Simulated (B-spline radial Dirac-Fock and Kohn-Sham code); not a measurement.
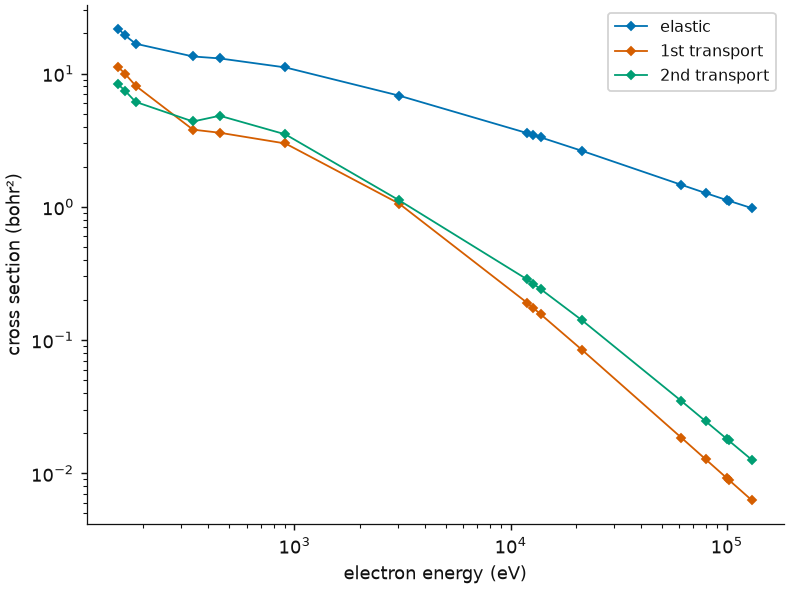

Integrated elastic and transport cross sections for electrons against energy. System: atomic Rg. The calculation used Dirac partial waves in the static Dirac–Fock field with Furness–McCarthy exchange, no polarisation or absorption (a B-spline radial atomic code).

> What are the elastic and first transport cross sections at 100 keV?

1.12 and 0.00922 bohr².

> Why does the transport cross section fall faster?

It weights each event by 1 − cos θ, and fast electrons are deflected by small angles: at 131 keV it is 160 times smaller than the elastic one.
